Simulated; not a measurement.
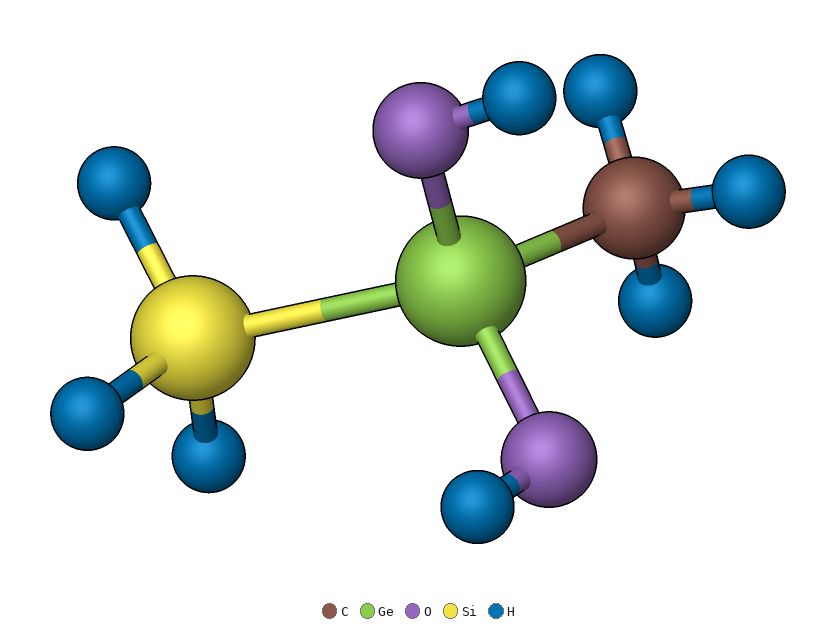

(Drawn from a calculation with the program.)

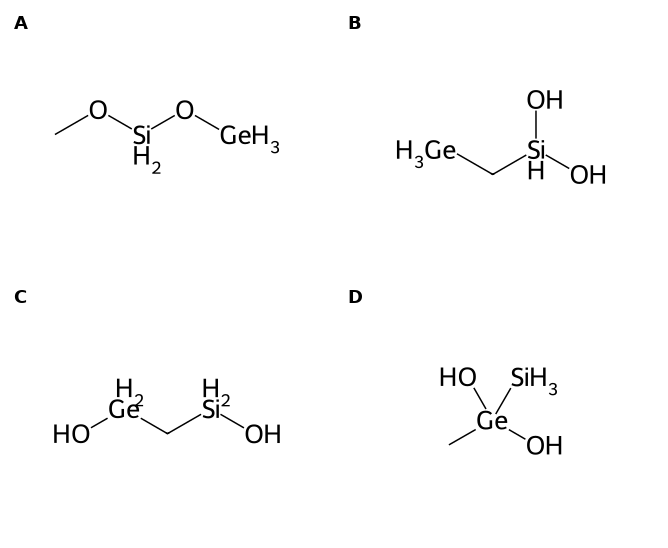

**Which structural formula matches the 3D model?**

D, `[CH3][Ge]([OH])([OH])[SiH3]`.

Timing: 4 timed runs behind this (inputs of 13 atoms) took 31 to 61 s of wall time each, on one NVIDIA H100 GPU, with 2 threads of AMD EPYC 7R13. The hosts and some GPUs were shared, and the program was a development build.
